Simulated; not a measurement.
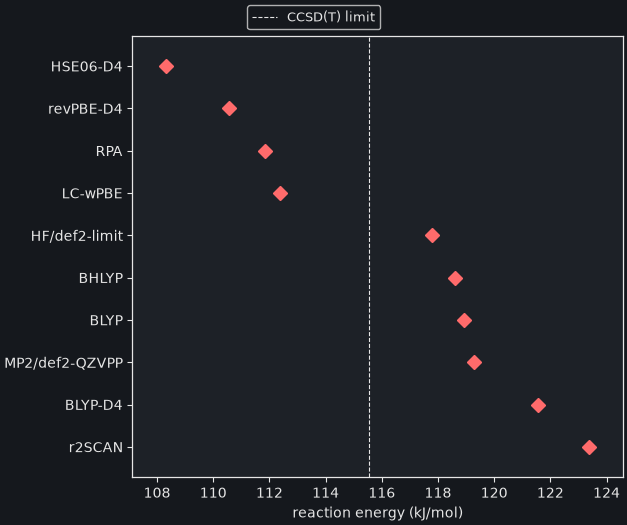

Electronic reaction energy of CH₆FPSi (C[SiH](F)P) + H₂ ([H][H]) → CH₇PSi (C[SiH2]P) + HF (F) (SMILES in brackets) at several levels (functionals in def2-TZVPP unless a basis is named), isolated molecules at PBE0-D4 triple-zeta geometries, minima by their frequencies, no zero-point or thermal terms. The line is frozen-core CCSD(T) at the basis limit (MP2 extrapolated from triple and quadruple zeta, plus CCSD(T) less MP2 in a smaller set). RPA holds a correlation term that converges slowly with the basis, so part of the distance to the limit is basis error. No dispersion term is added to LC-wPBE, BHLYP, BLYP and r2SCAN. The distance of MP2/def2-QZVPP to the limit includes basis error.

Which level comes closest to the line (CCSD(T) limit), and which misses most?

Answer. Closest HF/def2-limit (117.8 kJ/mol), against 115.5 kJ/mol; farthest r2SCAN (123.4 kJ/mol).

Give the values.

Answer.
```tsv
level	kJ/mol	less CCSD(T) limit
HSE06-D4	108.3	−7.2
revPBE-D4	110.6	−5.0
RPA	111.8	−3.7
LC-wPBE	112.4	−3.2
HF/def2-limit	117.8	2.3
BHLYP	118.6	3.1
BLYP	118.9	3.4
MP2/def2-QZVPP	119.3	3.7
BLYP-D4	121.6	6.0
r2SCAN	123.4	7.8
CCSD(T) limit	115.5	0.0
```
